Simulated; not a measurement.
# GeF: vibrational heat capacity

A single layer of GeF with a hexagonal cell, 4.1 Å from its lowest to its highest nuclei, with a = 4.292 Å in the plane. The phonons behind the curve were computed with PBE by linear response on a 3 × 3 × 1 mesh of wavevectors (a plane-wave cutoff of 420 eV and 9 × 9 × 1 k-points).

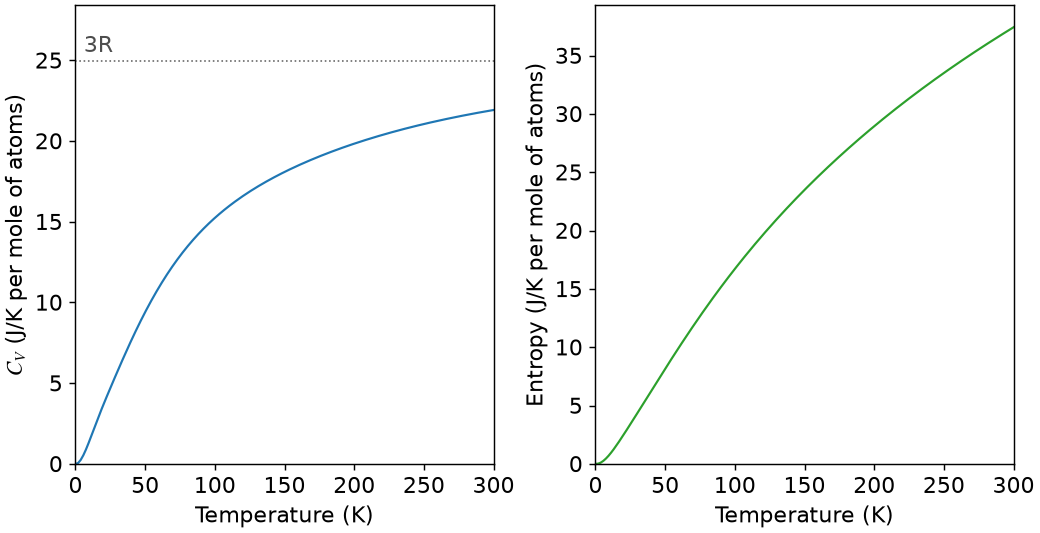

At 300 K the heat capacity is 21.9 J/K per mole of atoms, 88 % of the classical 3R = 24.9. It passes half of the classical value at 72 K. The highest phonon frequency is 667 cm⁻¹, which corresponds to 960 K: far below that temperature the stiffest modes are hardly excited. The vibrational entropy at 300 K is 37.9 J/K per mole of atoms. All of this is harmonic, at constant volume.

Cost of the run (DFPT phonons, PBE, GeF, 4 atoms, k-mesh 9×9×1, cutoff 420 eV, q-mesh 3×3×1): 4.1 min of wall time on 8 threads of Arm Neoverse V1, shared host.
